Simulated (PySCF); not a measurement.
Atomic calculation, with input and output: Be³⁺

Be³⁺, configuration 1s1, multiplicity 2. Computed at this level: unrestricted MN15, STO-3G, non-relativistic, point nucleus (PySCF).

**The input**
```python
from pyscf import gto, scf, dft, mp, cc
import basis_set_exchange as bse
mol = gto.M(atom="Be 0 0 0", charge=3, spin=1, symmetry="D2h",
            basis=gto.basis.parse(bse.get_basis("STO-3G", elements=["Be"], fmt="nwchem", header=False)))
mf = dft.UKS(mol, xc="MN15")
mf.irrep_nelec = {'Ag': (1, 0)}
mf.kernel()
```

The script is an equivalent of what the driver set up; the driver started from orbitals of its own, so the log can be shorter than this script's would be, and it computed the properties (radii, ⟨L²⟩, response) afterwards. It held the occupations shell by shell, which the script's counts by irreducible representation don't always enforce.

Launched within a batch (the task file carries these settings):
```bash
OMP_NUM_THREADS=1 python <driver script> TASK.json OUT
```

**The program's output (extracts)**
```
damping factor = 0
level_shift factor = 0
DIIS = <class 'pyscf.scf.diis.CDIIS'>
diis_start_cycle = 1
diis_space = 10
diis_damp = 0
SCF conv_tol = 1e-09
SCF conv_tol_grad = None
number electrons alpha = 1  beta = 0
XC functionals = MN15
    H. S. Yu, X. He, S. L. Li, and D. G. Truhlar.,  Chem. Sci. 7, 5032-5051 (2016)
    H. S. Yu, X. He, S. L. Li, and D. G. Truhlar.,  Chem. Sci. 7, 5032-5051 (2016)
cycle= 1 E= -7.82167769925411  delta_E= -0.000363  |g|= 0.00143  |ddm|= 0.0121
cycle= 2 E= -7.82167806248217  delta_E= -3.63e-07  |g|= 5.68e-05  |ddm|= 0.00038
cycle= 3 E= -7.82167806305225  delta_E= -5.7e-10  |g|= 1.48e-07  |ddm|= 1.56e-05
converged SCF energy = -7.82167806305225  <S^2> = 0.75  2S+1 = 2
```

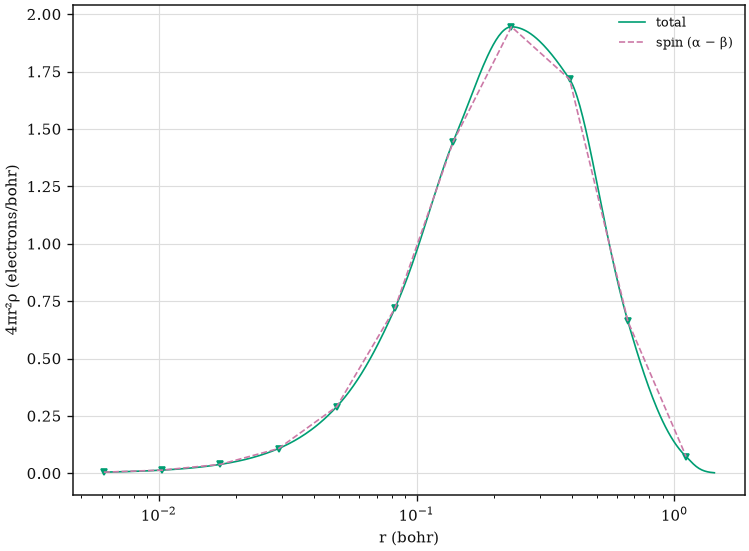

Fig. 1: Spherically averaged radial density 4πr²ρ of the mean field and its spin part; markers are the stored points, which are sparse, and the line is a monotone interpolation between them. The largest stored value is 1.95 electrons/bohr at r = 0.23 bohr. Root-mean-square radii of the shells: 1s 0.468 bohr.

**Outcome**

```
      quantity                                                                 value
       outcome                                                             converged
  total energy                                                     −7.821678 hartree
kinetic energy                                                      6.731782 hartree
          ⟨S²⟩                                                                 0.750
SCF iterations                                                                     3
      hardware  1 thread of Arm Neoverse N1, 23 GiB of memory available, shared host
```

**What is odd here**

This input holds a deliberate oddity: minimal basis. The program ran to the end. Its numbers are those of this setting; this run alone doesn't show how far the oddity moves them.

The PySCF run behind this needed 0.04 s (wall time) on one thread of Arm Neoverse N1. The machine was shared, so the time is rough. Work shared with other runs, such as the integrals, isn't counted.
